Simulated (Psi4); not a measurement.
**Single-point calculation of BHS**

- system: BHS (hydrogen boron sulfide), SMILES B=S
- method: CEPA(1)/def2-TZVPP, RHF (Psi4 1.11)

The geometry comes from this level: GFN2-xTB (4 decimals).

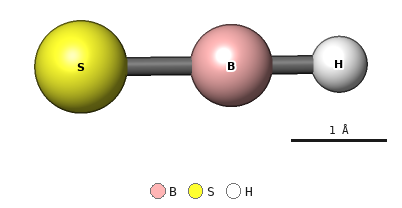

The input geometry (ball-and-stick view, seen on its broad side).

## The input (job.py)
```python
import psi4
from rdkit import Chem

psi4.set_memory('1600 MB')
psi4.set_num_threads(1)
psi4.set_output_file('output.dat', False)

rd = Chem.SDMolSupplier('bhs.sdf', removeHs=False, sanitize=False)[0]
xyz = rd.GetConformer().GetPositions()
atoms = '\n'.join(f'{a.GetSymbol()} {x:.4f} {y:.4f} {z:.4f}' for a, (x, y, z) in zip(rd.GetAtoms(), xyz))
m = psi4.geometry('0 1\n' + atoms + '')

psi4.set_options({
    'basis': 'def2-TZVPP',
    'scf_type': 'cd',
})

energy_value = psi4.energy('cepa(1)')
print(f'total energy {energy_value:.8f} hartree = {energy_value * 27.211386:.5f} eV')
for k, v in sorted(psi4.core.scalar_variables().items()):
    print(f'{k:45s} {v:18.10f}')
```

## File bhs.sdf
```

     RDKit          3D

  3  2  0  0  0  0  0  0  0  0999 V2000
   -0.0410   -0.0161    0.1425 B   0  0  0  0  0  0  0  0  0  0  0  0
    0.3953    0.1465   -1.3797 S   0  0  0  0  0  0  0  0  0  0  0  0
   -0.3543   -0.1304    1.2371 H   0  0  0  0  0  0  0  0  0  0  0  0
  2  1  2  0
  3  1  1  0
M  END
$$$$
```

Hardware: 1 thread of Intel Xeon (Granite Rapids), 64 GiB of memory available, shared host.

Run as:
```bash
python job.py
```

## What the program printed
```
Psi4 1.11 release

   => Loading Basis Set <=

    Name: DEF2-TZVPP
    Role: ORBITAL
    Keyword: BASIS

         ---------------------------------------------------------
                                   SCF
                              RHF Reference
                        1 Threads,   1525 MiB Core
         ---------------------------------------------------------

  ==> Geometry <==

    Molecular point group: cs
    Full point group: Cs

    Geometry (in Angstrom), charge = 0, multiplicity = 1:

       Center              X                  Y                   Z               Mass
    ------------   -----------------  -----------------  -----------------  -----------------
         B           -1.124668421602    -0.117062197950     0.000000000000    11.009305360000
         S            0.458606495523     0.047649145932     0.000000000000    31.972071174400
         H           -2.263072815996    -0.232846371417     0.000000000000     1.007825032230

  Running in cs symmetry.

  Rotational constants: A = 3106536.13066  B =      0.64615  C =      0.64615 [cm^-1]
  Rotational constants: A = 93131610247.56029  B =  19370.99467  C =  19370.99065 [MHz]
  Nuclear repulsion =   32.001608162583665

  Charge       = 0
  Multiplicity = 1
  Electrons    = 22
  Nalpha       = 11
  Nbeta        = 11

  ==> Algorithm <==

  SCF Algorithm Type is CD.
  DIIS enabled.
  MOM disabled.
  Fractional occupation disabled.
  Guess Type is SAD.
  Energy threshold   = 1.00e-08
  Density threshold  = 1.00e-08
  Integral threshold = 1.00e-12

  ==> Primary Basis <==

  Basis Set: DEF2-TZVPP
    Blend: DEF2-TZVPP
    Number of shells: 31
    Number of basis functions: 87
    Number of Cartesian functions: 99
    Spherical Harmonics?: true
    Max angular momentum: 3

  ==> Integral Setup <==

  ==> CDJK: Cholesky-decomposed J/K Matrices <==

    J tasked:                     Yes
    K tasked:                     Yes
    wK tasked:                     No
    Integrals threads:              1
    Memory [MiB]:                1144
    Algorithm:                   Core
    Integral Cache:              NONE
    Schwarz Cutoff:             1E-12
    Cholesky tolerance:      1.00E-04
    No. Cholesky vectors:         410

  Minimum eigenvalue in the overlap matrix is 8.4570773000E-04.
  Reciprocal condition number of the overlap matrix is 1.6627523882E-04.
    Using symmetric orthogonalization.

  ==> Pre-Iterations <==

  SCF Guess: Superposition of Atomic Densities via on-the-fly atomic UHF (no occupation information).

   -------------------------
    Irrep   Nso     Nmo
   -------------------------
     A'        59      59
     A"        28      28
   -------------------------
    Total      87      87
   -------------------------

  ==> Iterations <==

                        Total Energy        Delta E     RMS |[F,P]|

   @RHF iter SAD:  -422.15594691401856   -4.22156e+02   0.00000e+00
   @RHF iter   1:  -422.81034420694812   -6.54397e-01   3.77058e-03 DIIS/ADIIS
   @RHF iter   2:  -422.82662691448490   -1.62827e-02   1.39349e-03 DIIS/ADIIS
   @RHF iter   3:  -422.82965675800102   -3.02984e-03   3.03016e-04 DIIS/ADIIS
   @RHF iter   4:  -422.82990548735262   -2.48729e-04   8.64079e-05 DIIS
   @RHF iter   5:  -422.82995235727981   -4.68699e-05   2.55542e-05 DIIS
   @RHF iter   6:  -422.82995627768219   -3.92040e-06   5.51295e-06 DIIS
   @RHF iter   7:  -422.82995649362550   -2.15943e-07   1.00212e-06 DIIS
   @RHF iter   8:  -422.82995649867507   -5.04957e-09   1.46860e-07 DIIS
   @RHF iter   9:  -422.82995649877245   -9.73728e-11   2.01403e-08 DIIS
   @RHF iter  10:  -422.82995649877427   -1.81899e-12   4.19967e-09 DIIS
  Energy and wave function converged.

  ==> Post-Iterations <==

    Orbital Energies [Eh]
    ---------------------

    Doubly Occupied:

       1Ap   -91.940128     2Ap    -8.948341     3Ap    -7.670335
       4Ap    -6.629408     1App   -6.628168     5Ap    -6.628168
       6Ap    -0.969505     7Ap    -0.665794     8Ap    -0.520973
       2App   -0.402961     9Ap    -0.402959

    Virtual:

       3App    0.079080    10Ap     0.079086    11Ap     0.123080
      12Ap     0.153698     4App    0.229760    13Ap     0.229763
      14Ap     0.263544    15Ap     0.274044     5App    0.456513
      16Ap     0.456516    17Ap     0.456701     6App    0.458598
      18Ap     0.458641     7App    0.550829    19Ap     0.550833
      20Ap     0.620428     8App    0.676739    21Ap     0.676740
      22Ap     0.774652     9App    0.878734    23Ap     0.878748
      24Ap     0.894977    25Ap     0.931415    10App    1.093504
      26Ap     1.093510    27Ap     1.180580    28Ap     1.339156
      11App    1.339156    29Ap     1.420549    30Ap     1.657536
      12App    1.706187    31Ap     1.706218    32Ap     1.729377
      13App    1.729383    33Ap     1.805351    14App    1.805359
      34Ap     1.824904    15App    1.824910    35Ap     1.902476
      16App    2.000466    36Ap     2.000518    17App    2.049336
      37Ap     2.049376    38Ap     2.053679    18App    2.053682
      19App    2.156473    39Ap     2.156474    40Ap     2.359388
      41Ap     2.430225    20App    2.430242    42Ap     2.464659
      21App    2.552469    43Ap     2.552487    44Ap     2.894037
      22App    3.013731    45Ap     3.013754    46Ap     3.116393
      23App    3.814781    47Ap     3.814808    48Ap     3.847343
      24App    4.373945    49Ap     4.373959    25App    4.782925
      50Ap     4.782940    51Ap     5.019008    52Ap     5.306612
      53Ap     7.240899    26App    7.240906    54Ap     7.447722
      27App    7.447746    55Ap     7.531594    28App    9.616471
      56Ap     9.616475    57Ap    10.309661    58Ap    15.392115
      59Ap    20.559722

    Final Occupation by Irrep:
             Ap   App
    DOCC [     9,    2 ]
    NA   [     9,    2 ]
    NB   [     9,    2 ]

  @RHF Final Energy:  -422.82995649877427

   => Energetics <=

    Nuclear Repulsion Energy =             32.0016081625836648
    One-Electron Energy =                -646.8496498297795370
    Two-Electron Energy =                 192.0180851684216350
    Total Energy =                       -422.8299564987742087

Computation Completed

Properties will be evaluated at   0.000000,   0.000000,   0.000000 [a0]

Properties computed using the SCF density matrix

 Multipole Moments:

 ------------------------------------------------------------------------------------
     Multipole            Electronic (a.u.)      Nuclear  (a.u.)        Total (a.u.)
 ------------------------------------------------------------------------------------

 L = 1.  Multiply by 2.5417464519 to convert [e a0] to [Debye]
 Dipole X            :          0.2646682           -1.0369135           -0.7722453
 Dipole Y            :          0.0250573           -0.1053920           -0.0803346
 Dipole Z            :          0.0000000            0.0000000            0.0000000
 Magnitude           :                                                    0.7764125

 ------------------------------------------------------------------------------------

	total time  =          2 seconds =       0.03 minutes
 MINTS: Wrapper to libmints.

   Calculation information:
      Number of threads:                 1
      Number of atoms:                   3
      Number of AO shells:              31
      Number of SO shells:              31
      Number of primitives:             55
      Number of atomic orbitals:        99
      Number of basis functions:        87

      Number of irreps:                  2
      Integral cutoff                 1.00e-12
      Number of functions per irrep: [  59   28 ]

 OEINTS: Overlap, kinetic, potential, dipole, and quadrupole integrals
         stored in file 35.

      Computing two-electron integrals...done
      Computed 3383445 non-zero two-electron integrals.
        Stored in file 33.

        ==> Transform all two-electron integrals <==

	Presorting SO-basis two-electron integrals.
	Sorting File: SO Ints (nn|nn) nbuckets = 1
	Constructing frozen core operators
	Starting first half-transformation.
	Sorting half-transformed integrals.
	First half integral transformation complete.
	Starting second half-transformation.
	Two-electron integral transformation complete.

	total time  =          0 seconds =       0.00 minutes

        **********************************************************
        *                                                        *
        *                   CCSD Integral Sort                   *
        *                                                        *
        **********************************************************

        CC integral sort will use                    391.91 mb

        Number of (ab|cd) temporary files:                2
        Number of (ab|ci) temporary files:                3
        Starting temporary file number:                 270

        Initial sort........done.

        Sort (IJ|KL)........done.
        Sort (IJ|KA) 1/2....done.
        Sort (IJ|KA) 2/2....done.
        Sort (IA|JB)........done.
        Sort (IJ|AB)........done.
        Sort (IA|BC) 1/3....done.
        Sort (IA|BC) 2/3....done.
        Sort (IA|BC) 3/3....done.
        Sort (AB|CD) 1/2....done.
        Sort (AB|CD) 2/2....done.

	total time  =          1 seconds =       0.02 minutes

        *******************************************************
        *                                                     *
        *                       CEPA(1)                       *
        *        Coupled Electron Pair Approximation          *
        *                                                     *
        *                                                     *
        *******************************************************

  ==> Input parameters <==

        Freeze core orbitals?                  no
        Use frozen natural orbitals?           no
        r_convergence:                  1.000e-07
        e_convergence:                  1.000e-06
        Number of DIIS vectors:                 8
        Number of frozen core orbitals:         0
        Number of active occupied orbitals:    11
        Number of active virtual orbitals:     76
        Number of frozen virtual orbitals:      0

  ==> Memory <==

        available memory =                           1525.88 mb
        minimum memory requirements for QCISD =        16.11 mb
        (T) algorithm:                                 11.49 mb (low-memory)
        memory requirements for QCISD(T) =             11.49 mb

  ==> Define tiling <==

        v(ab,cd) diagrams will be evaluated in   1 blocks.
        v(ab,ci) diagrams will be evaluated in   1 blocks over ov2.
        v(ab,ci) diagrams will be evaluated in   1 blocks over ov.

  Allocate cpu memory (    81.43 mb).....done.
  Initialize cpu memory..................done.

  Begin CEPA(1) iterations

   Iter  DIIS          Energy       d(Energy)          |d(T)|     time
      0   0 1   -0.4393269502   -0.4393269502    0.3087659239        0
      1   1 1   -0.4501249248   -0.0107979747    0.0612410949        0
      2   2 1   -0.4603550321   -0.0102301073    0.0253376543        1
      3   3 1   -0.4642030606   -0.0038480285    0.0132578777        0
      4   4 1   -0.4640308005    0.0001722601    0.0045327460        0
      5   5 1   -0.4641695866   -0.0001387861    0.0019146056        0
      6   6 1   -0.4642129123   -0.0000433258    0.0005032825        1
      7   7 1   -0.4642054018    0.0000075106    0.0001486677        0
      8   8 1   -0.4642064818   -0.0000010800    0.0000502467        0
      9   8 2   -0.4642059288    0.0000005530    0.0000143923        0
     10   8 3   -0.4642062460   -0.0000003171    0.0000049855        1
     11   8 4   -0.4642062577   -0.0000000117    0.0000013144        0
     12   8 5   -0.4642063166   -0.0000000589    0.0000004131        0
     13   8 6   -0.4642063214   -0.0000000048    0.0000001532        0
     14   8 7   -0.4642063242   -0.0000000028    0.0000000524        0

  CEPA(1) iterations converged!

        OS SCS-MP2 correlation energy:          -0.393174015123
        SS SCS-MP2 correlation energy:          -0.037227312519
        SCS-MP2 correlation energy:             -0.430401327642
      * SCS-MP2 total energy:                 -423.260357826416

        OS MP2 correlation energy:              -0.327645012603
        SS MP2 correlation energy:              -0.111681937556
        MP2 correlation energy:                 -0.439326950158
      * MP2 total energy:                     -423.269283448932

        OS CEPA(1) correlation energy:          -0.359072174249
        SS CEPA(1) correlation energy:          -0.105134149939
        CEPA(1) correlation energy:             -0.464206324188
      * CEPA(1) total energy:                 -423.294162822962

  Total time for CEPA(1) iterations:       1.78 s (user)
                                        1.06 s (system)
                                           3 s (total)

  Time per iteration:                   0.13 s (user)
                                        0.08 s (system)
                                        0.21 s (total)

	total time  =          3 seconds =       0.05 minutes
```

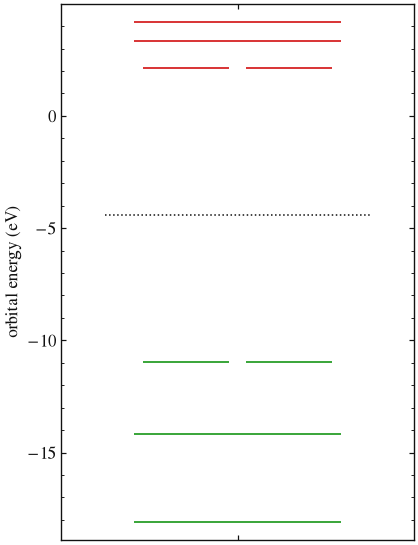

Orbital energies near the frontier (SCF reference); the dotted line parts filled from empty levels, and levels within 0.02 eV of each other stand side by side. Highest filled −10.97 eV, lowest empty 2.15 eV, 13.12 eV apart.

## Summary

| quantity | value |
| --- | --- |
| outcome | converged |
| total energy | −423.294163 hartree |
| SCF energy | −422.829956 hartree |
| MP2 energy | −423.269283 hartree |
| correlation energy | −0.464206 hartree |
| basis functions | 87 |
| HOMO of the SCF reference | −10.97 eV |
| LUMO of the SCF reference | 2.15 eV |
| wall time | 8.4 s |
| peak memory | 0.42 GiB |
